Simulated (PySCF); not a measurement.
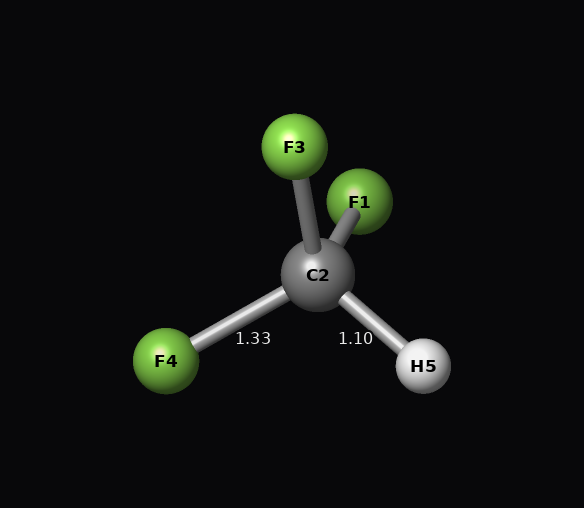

Bond lengths are marked in Å; every bond is drawn as one stick. The geometry was computed by an optimisation with GFN2-xTB. No frequency run is at hand to confirm it as a minimum.

**Assign a bond order to each marked bond.**

C2–F4 single; C2–H5 single.

**Give the structure as SMILES.**

FC(F)F

Timing: the PBE0/pcSseg-1 NMR shielding run behind this (5 atoms in its input) needed 3.8 s on one thread of AMD EPYC 9R14, with a peak memory of 0.33 GiB. The host was shared with other jobs, which can slow a run.
